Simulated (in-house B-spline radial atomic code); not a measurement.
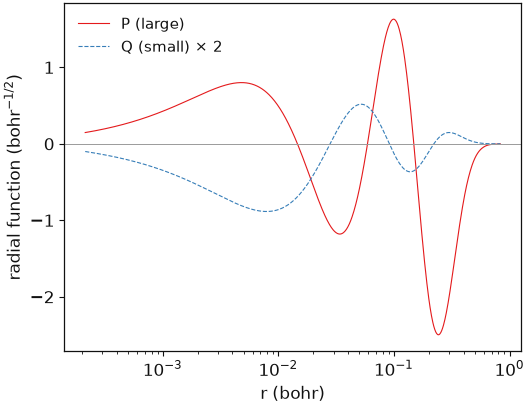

The Pu⁸⁷⁺ ion; electrons: [He] 2s2 2p2 4s1 (open shells shared over both j by 2j + 1). Theory: Dirac-Hartree-Fock, average of configuration, Fermi nucleus, basis-set limit (computed with an in-house B-spline radial code).

The plot shows the large and small radial components of one occupied spinor.

> Which spinor (n, l, j) is it?

It is 4s1/2. The spinor has κ = −1: the large component has l = 0 and 3 radial nodes (r = 0.0146, 0.0590 and 0.149 bohr), the small one has l = 1. The small component carries 0.74 % of the norm; ⟨r⟩ = 0.238 bohr and the eigenvalue is −7510 eV. The nodes of P give n − l − 1 and its extent picks the shell; Q has as many nodes as P for κ < 0 and one more for κ > 0.

Cost: the calculation behind this needed 0.35 s of wall time on one thread (processor not recorded).
